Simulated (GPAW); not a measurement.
## Property calculation of HgF$_{2}$

HgF$_{2}$, SMILES [F][Hg][F], computed with PBE/real-space grid, RKS, scalar-relativistic datasets (GPAW 26.7.0).

Some settings of this run were made unusual or wrong on purpose. The geometry comes from this level: GFN2-xTB.

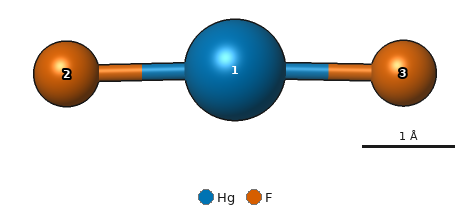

**Figure 1.** The structure (ball-and-stick view, seen on its broad side; atoms are numbered from 1 in the order of the input). Sticks mark near contacts. Bond lengths as drawn: F–Hg 1.85 Å.

The input (sp.py):
```python
import numpy as np
from ase.io import read
from ase.units import Debye
from gpaw import GPAW

atoms = read('F2Hg.xyz')
atoms.center(vacuum=4.5)

calculator = GPAW(mode='fd', h=0.4, xc='PBE', maxiter=99, txt='-')
atoms.calc = calculator

energy = atoms.get_potential_energy()
print(f'Energy = {energy:.5f} eV')
forces = atoms.get_forces()
print('Forces (eV/Ang)')
for symbol, f in zip(atoms.symbols, forces):
    print(f'{symbol:2} {f[0]:9.4f} {f[1]:9.4f} {f[2]:9.4f}')
dipole = atoms.get_dipole_moment() / Debye
print(f'Dipole                  {np.linalg.norm(dipole):.3f} D')
homo, lumo = calculator.get_homo_lumo()
print(f'HOMO = {homo:.3f} eV')
print(f'LUMO = {lumo:.3f} eV')
print(f'Gap: {lumo - homo:.3f} eV')
```

File F2Hg.xyz:
```
3

Hg    -0.022860    -0.013130    -0.000670
F     -0.006300    -0.015450     1.845330
F      0.029160     0.028590    -1.844660
```

Hardware: 1 thread of AMD EPYC (Zen 3), 189 GiB of memory available, shared host.

Run as:
```bash
python3 -u sp.py | tee sp.out
```

Output:
```
__  _  _
 | _ |_)|_||  |
 |__||  | ||/\| - 26.7.0

units:  Angstrom and eV
cores:  1
OpenMP: False

Versions:
  Python: 3.12.14
  ASE:    3.29.0
  Numpy:  2.5.5
  Scipy:  1.18.1
  Libxc:  7.0.0

Input parameters:
  mode=FD(),
  h=0.4,
  maxiter=99,
  xc=XC(name='PBE')

Diagonalizing LCAO Hamiltonian
Converting LCAO to fd mode
       .---------------------.
      /|                     |
     / |                     |
    /  |                     |
   /   |                     |
  /    |                     |
 *     |                     |
 |     |                     |
 |     |                     |
 |     |       F             |
 |     |                     |
 |     |       Hg            |
 |     |                     |
 |     |       F             |
 |     |                     |
 |     |                     |
 |     .---------------------.
 |    /                     /
 |   /                     /
 |  /                     /
 | /                     /
 |/                     /
 *---------------------*

Atoms  # Å, Bohr magnetons
|   | symbol |        x |        y |        z |    initial magnetic moments |
|---|--------|----------|----------|----------|-----------------------------|
| 0 |     Hg | 4.500000 | 4.502320 | 6.343990 | ( 0.0000,  0.0000,  0.0000) |
| 1 |      F | 4.516560 | 4.500000 | 8.189990 | ( 0.0000,  0.0000,  0.0000) |
| 2 |      F | 4.552020 | 4.544040 | 4.500000 | ( 0.0000,  0.0000,  0.0000) |

Unit cell  # Å
| periodic |        x |        y |         z |   lengths |    angles |
|----------|----------|----------|-----------|-----------|-----------|
|       no | 9.052020 | 0.000000 |  0.000000 |  9.052020 | 90.000000 |
|       no | 0.000000 | 9.044040 |  0.000000 |  9.044040 | 90.000000 |
|       no | 0.000000 | 0.000000 | 12.689990 | 12.689990 | 90.000000 |

Number of symmetries: 1
Symmetry operations  # r_c * U_cc + t_c -> r_c
|   | kind |            matrix            |
|---|------|------------------------------|
| 0 |  E   |  1, 0, 0,  0, 1, 0,  0, 0, 1 |

BZ-sampling:
  Number of BZ points: 1
  Number of IBZ points: 1

  Monkhorst-Pack size: [1, 1, 1]
  Monkhorst-Pack shift: [0, 0, 0]

K-points  # in reciprocal-cell coordinates
|   |                                coordinates |     weight |
|---|--------------------------------------------|------------|
| 0 | (  0.00000000,   0.00000000,   0.00000000) | 1.00000000 |

Uniform wave function grid shape: (np.int64(23), np.int64(23), np.int64(31))
Spin-components: 1 (collinear spins)
Bands:           20
Projectors:      16
Spin-degeneracy: 2
Datatype:        float64

  Storage: CPU
  Wave functions: 2_623_840 bytes (2_623_840 per core)

Parallelization:
  kpt:    1
  domain: 1
  band:   1

Density:
  Valence electrons: 32.0
  Components: 1
  Grid points: [24 24 32]
  Charge: 0.0  # |e|

Potential:
  Grid points: [24 24 32]

species:
  Hg:
    name:    Mercury
    Z:       80.0
    valence: 18
    core:    62
    charge:  0.0  # [|e|]
    file:    Hg.PBE.gz
    compensation charges:
      type: gauss
      rc: 0.41  # [Å]
      lmax: 2
    cutoffs:
      filter: 2.17  # [Å]
      core: 2.06  # [Å]
    projectors
    | kind |    occ | energy [eV] | rcut [Å] |
    |------|--------|-------------|----------|
    |   6s |  2.000 |      -6.783 |    1.307 |
    |   5p |  6.000 |     -66.572 |    1.291 |
    |   6p |  0.000 |      -1.056 |    1.291 |
    |   5d | 10.000 |      -9.891 |    1.302 |
    |    s |        |      20.429 |    1.307 |
    |    d |        |      17.320 |    1.302 |

    Using partial waves for Hg as LCAO basis

  F:
    name:    Fluorine
    Z:       9.0
    valence: 7
    core:    2
    charge:  0.0  # [|e|]
    file:    F.PBE.gz
    compensation charges:
      type: gauss
      rc: 0.20  # [Å]
      lmax: 2
    cutoffs:
      filter: 1.14  # [Å]
      core: 0.74  # [Å]
    projectors
    | kind |    occ | energy [eV] | rcut [Å] |
    |------|--------|-------------|----------|
    |   2s |  2.000 |     -29.898 |    0.635 |
    |   2p |  5.000 |     -11.110 |    0.635 |
    |    s |        |      -2.687 |    0.635 |
    |    p |        |      16.102 |    0.635 |
    |    d |        |       0.000 |    0.635 |

    Using partial waves for F as LCAO basis

Reference energy: -538583.940298  # eV

eigensolver:
  PPCG
  Converge bands: occupied
  niter=2

density mixing:
  MSR1-Mixer
  Pratt-step length: 0.05
  Maximum mixing coefficient: 0.75
  Old densities: 10
  SVD Regularization: 0.005
  Good broyden scale: 1.0
  Trust region scale: 1.0
  Backstep threshold: 4.0
  History deletion threshold: 6.0
  Fourier metric: weight=20.0, sigma=0.015

occupation numbers:
  # Zero width

FastPoissonSolver using
    Stencil: 6*3+1=19 point O(h^6) finite-difference Laplacian
    FFT axes: []
    FST axes: [np.int64(0), np.int64(1), np.int64(2)]

xc functional:
  name: PBE with 2 nearest neighbor stencil
interpolation: tri-quintic # 5. degree polynomial

Initialization done in: 1.038 s

convergence criteria:
- Maximum [total energy] change in last 3 cyles: 0.0005 eV / valence electron
- Maximum integral of absolute [dens]ity change: 0.0001 electrons / valence electron
- Maximum integral of absolute [eigenst]ate change: 4e-08 eV^2 / valence electron
maximum number of iterations: 99

SCF iterations
|iter     |     time |      energy | eigst |  dens |
|---------|----------|-------------|-------|-------|
|iter:   1| 00:00:01 |  108.600437 | +1.50 |       |
|iter:   2| 00:00:02 |  118.413728 | +0.42 | -0.42 |
|iter:   3| 00:00:02 |  151.216083 | +1.46 | -0.46 |
|iter:   4| 00:00:03 |  151.811334 | +0.73 | -0.68 |
|iter:   5| 00:00:03 |  150.401377 | +0.32 | -0.89 |
|iter:   6| 00:00:04 |  153.058863 | -0.32 | -0.96 |
|iter:   7| 00:00:05 |  152.929201 | -0.92 | -1.32 |
|iter:   8| 00:00:05 |  153.027879 | -1.59 | -1.46 |
|iter:   9| 00:00:06 |  153.025385 | -1.95 | -1.86 |
|iter:  10| 00:00:06 |  153.023320c| -2.49 | -2.09 |
|iter:  11| 00:00:06 |  153.028753c| -3.20 | -2.09 |
|iter:  12| 00:00:07 |  153.028647c| -3.61 | -2.92 |
|iter:  13| 00:00:07 |  153.028673c| -4.28 | -3.12 |
|iter:  14| 00:00:08 |  153.028685c| -4.97 | -3.29 |
|iter:  15| 00:00:08 |  153.028682c| -5.40 | -4.26c|
|iter:  16| 00:00:09 |  153.028680c| -5.96 | -4.60c|
|iter:  17| 00:00:09 |  153.028680c| -6.34 | -4.78c|
|iter:  18| 00:00:10 |  153.028680c| -6.95 | -5.29c|
|iter:  19| 00:00:10 |  153.028680c| -7.27 | -5.55c|
|iter:  20| 00:00:11 |  153.028680c| -7.50c| -5.74c|

Converged in 20 steps
SCF loop duration: 9.915 s (0.496 s/step)
Energy contributions relative to reference atoms: (reference = -538583.940298)

Energy contributions:
  Kinetic:         -52.249773
  Coulomb:         193.592469
  Zero:            -11.980517
  External:          0.000000
  Xc:               23.666502
  Entropy:           0.000000
  Spinorbit:         0.000000
  ----------------------------
  Free energy:     153.028680
  Extrapolated:    153.028680

dipole moment: (-0.110488, -0.021363, 0.140293)  # |e|*Ang

Fermi level: -3.764
Eigenvalues  # (at kpt = [0.000, 0.000, 0.000])
| band index |      eig [eV] | occ [0-2] |
|------------|---------------|-----------|
|          0 |       -69.181 |     2.000 |
|        ... |               |           |
|          8 |       -13.016 |     2.000 |
|          9 |       -12.092 |     2.000 |
|         10 |       -11.652 |     2.000 |
|         11 |       -11.372 |     2.000 |
|         12 |        -8.248 |     2.000 |
|         13 |        -6.864 |     2.000 |
|         14 |        -5.442 |     2.000 |
|         15 |        -3.922 |     2.000 |
|         16 |        -3.606 |     0.000 |
|         17 |        -1.873 |     0.000 |
|         18 |        -0.520 |     0.000 |
|         19 |        -0.095 |     0.000 |

Gap: 0.317 eV
Transition (v -> c):
  (s=0, k=0, n=15, [0.00, 0.00, 0.00]) -> (s=0, k=0, n=16, [0.00, 0.00, 0.00])
No difference between direct/indirect transitions
vacuum-level: 0.000  # V
Energy = 153.02868 eV

Forces  # eV/Ang
|         x |          y |          z |
|-----------|------------|------------|
|  -0.03831 |    0.05784 |   -1.47236 |  # Hg   0
| -72.93909 | -578.94135 |  399.45926 |  # F    1
| 508.33367 |  366.87597 | -441.16764 |  # F    2

Force computation time: 0.027  # s
Forces (eV/Ang)
Hg   -0.0383    0.0578   -1.4724
F   -72.9391 -578.9413  399.4593
F   508.3337  366.8760 -441.1676
Dipole                  0.864 D
HOMO = -3.922 eV
LUMO = -3.606 eV
Gap: 0.317 eV
```

Outcome:

```tsv
quantity	value
outcome	converged
energy relative to the program's reference atoms	153.0287 eV
largest force	766.570 eV/Å
HOMO	−3.92 eV
LUMO	−3.61 eV
dipole moment	0.86 D
wall time	13 s
peak memory	0.15 GiB
```

Some settings of this run were drawn to be unusual or wrong (h set to 0.4 (from 0.2)). It converged; results that depend on the unusual settings are not reference values. On so coarse a grid the energy depends on the position of the molecule, which gives spurious forces.
